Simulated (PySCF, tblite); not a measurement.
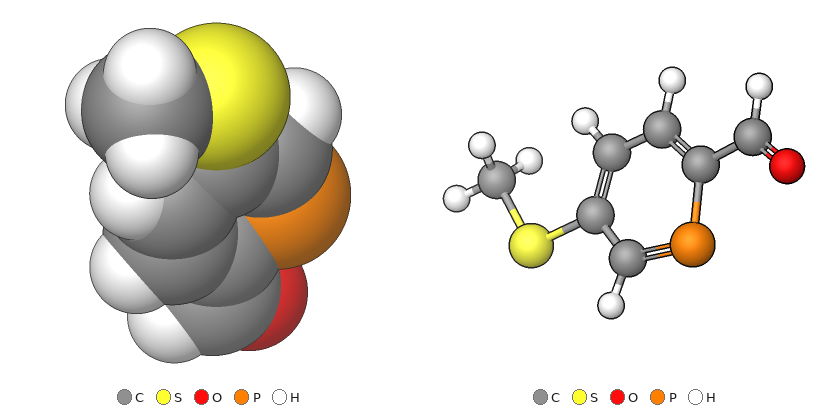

The same structure drawn twice, from different directions.

The geometry was computed by an optimisation with GFN2-xTB. A GFN2-xTB frequency run at this geometry shows a minimum.

> Which formula does it have?

C7H7OPS, 17 atoms: 7 carbon, 7 hydrogen, 1 oxygen, 1 phosphorus and 1 sulfur.

> Name functional groups in it.

Among them: aldehyde, thioether.

> Describe its rings.

Independent rings (smallest set): 1 of 6 members, 1 of them aromatic.

More results for the same structure follow; atom numbers are the same in all pictures, views and colours differ.

### Geometry

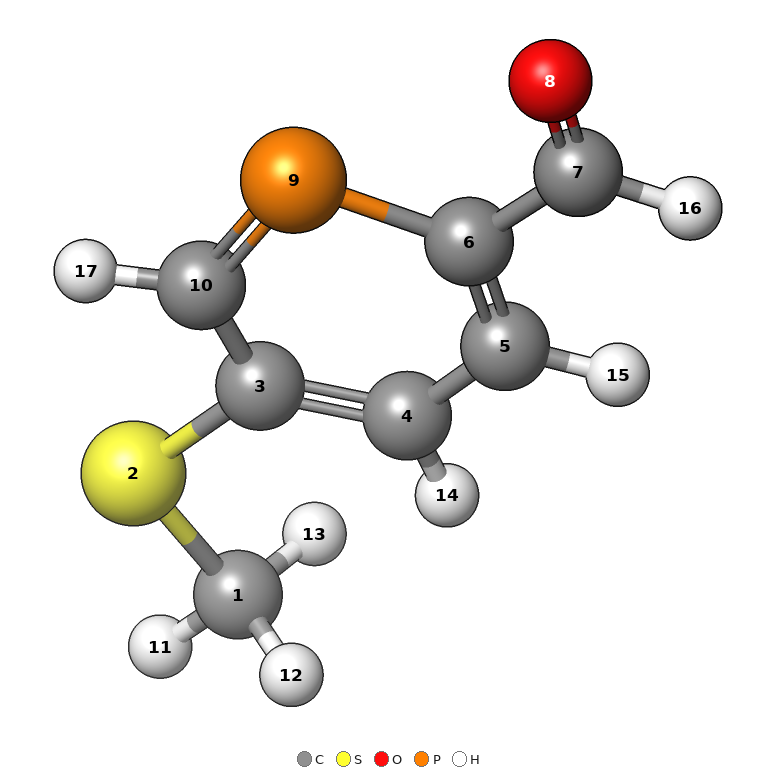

The atoms are numbered. A GFN2-xTB frequency run at this geometry shows a minimum.

Give the bond lengths. Leave out bonds to hydrogen.

| bond | length (Å) | order |
| --- | --- | --- |
| C1–S2 | 1.816 | single |
| S2–C3 | 1.764 | single |
| C3–C4 | 1.394 | aromatic |
| C3–C10 | 1.388 | aromatic |
| C4–C5 | 1.378 | aromatic |
| C5–C6 | 1.390 | aromatic |
| C6–C7 | 1.453 | single |
| C6–P9 | 1.757 | aromatic |
| C7–O8 | 1.209 | double |
| P9–C10 | 1.728 | aromatic |

### Quadrupole coupling

A GFN2-xTB frequency run at this geometry shows a minimum. Electric field gradients from the ground-state density, PBE0/pcSseg-1 (PySCF 2.14.0), non-relativistic apart from any core potentials.

Give the largest field-gradient component, the quadrupole coupling constant and the asymmetry for 33S at S2 (Q = −67.81 mb), 17O at O8 (Q = −25.6 mb).

```json
{"atom": "S2", "V_zz (a.u.)": "−2.659", "e²qQ/h (MHz)": "42.4", "η": "0.79"}
{"atom": "O8", "V_zz (a.u.)": "−1.948", "e²qQ/h (MHz)": "11.72", "η": "0.47"}
```

### Ring current

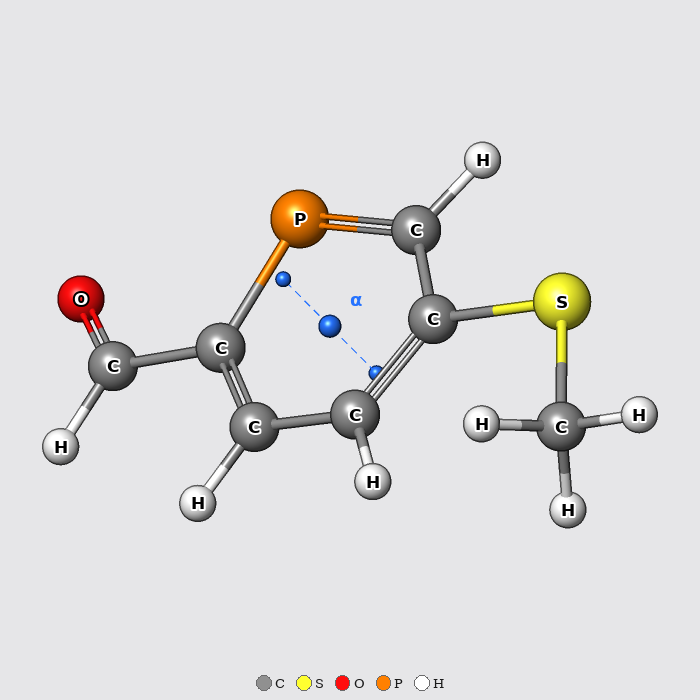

The small points mark where nucleus-independent chemical shifts (NICS) were computed: at the centre of each lettered ring and 1 Å above and below it. A GFN2-xTB frequency run at this geometry shows a minimum. Method: GIAO PBE0/pcSseg-1 NMR shielding, non-relativistic, gas phase (PySCF 2.14.0).

Give NICS(0), NICS(1) and the out-of-plane component NICS(1)zz for each ring (means of the two sides).

| ring | members | NICS(0) | NICS(1) | NICS(1)zz |
| --- | --- | --- | --- | --- |
| α | C5P | −5.8 | −9.3 | −21.3 |

Values in ppm.

> What do the values say about the ring currents?

Ring α: diatropic, as in an aromatic ring. NICS is one index among several.

### Charges

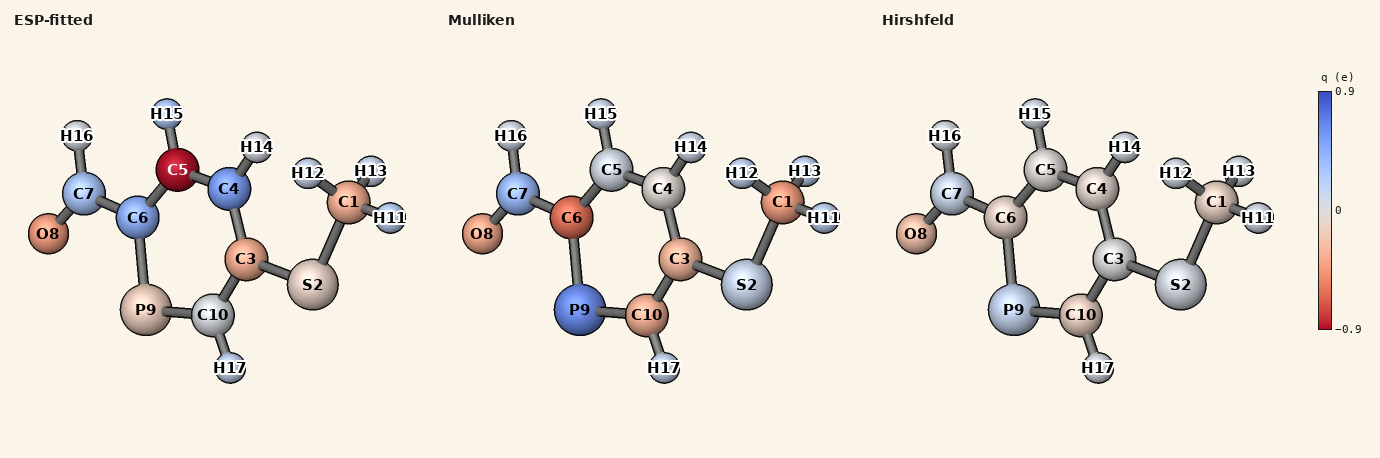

Atomic charges of one calculation by 3 schemes, on one colour scale. A GFN2-xTB frequency run at this geometry shows a minimum. Level of theory: PBE0/pcSseg-1 (PySCF 2.14.0).

> On which atom do the schemes disagree most?

On C6 (from −0.60 to 0.43 e).

List the charges (e), one line for each set of equivalent atoms. Atoms whose distances differ by more than 0.02 Å in this geometry are listed apart.

```
atom  ESP-fitted  Mulliken  Hirshfeld
  C1       −0.33     −0.41      −0.11
  S2       −0.09      0.12       0.05
  C3       −0.34     −0.29       0.00
  C4        0.53     −0.04      −0.06
  C5       −0.88      0.06      −0.03
  C6        0.43     −0.60      −0.09
  C7        0.29      0.36       0.10
  O8       −0.43     −0.36      −0.23
  P9       −0.14      0.62       0.15
 C10        0.03     −0.33      −0.12
 H11        0.20      0.17       0.06
 H12        0.13      0.16       0.05
 H13        0.12      0.16       0.05
 H14        0.04      0.10       0.05
 H15        0.27      0.10       0.05
 H16        0.03      0.06       0.04
 H17        0.16      0.13       0.04
```

### Electronic properties

A GFN2-xTB frequency run at this geometry shows a minimum. Properties computed with PBE0/pcSseg-1, gas phase (PySCF 2.14.0).

> What is the dipole moment?

5.83 D.

> Give the HOMO energy (Kohn–Sham orbital) at this level.

−6.74 eV.

> Estimate the HOMO–LUMO gap.

4.33 eV.

Mulliken values depend strongly on the basis set and can even reverse the polarity of a bond. The geometry is semi-empirical. Around P such bond lengths and angles can be off by a tenth of an ångström or more and by several degrees, and values that hang on the shape move with them.

One of the runs behind this, the PBE0/pcSseg-1 NMR shielding run (17 atoms in its input), took 49 s (wall time) on one thread (processor not recorded).
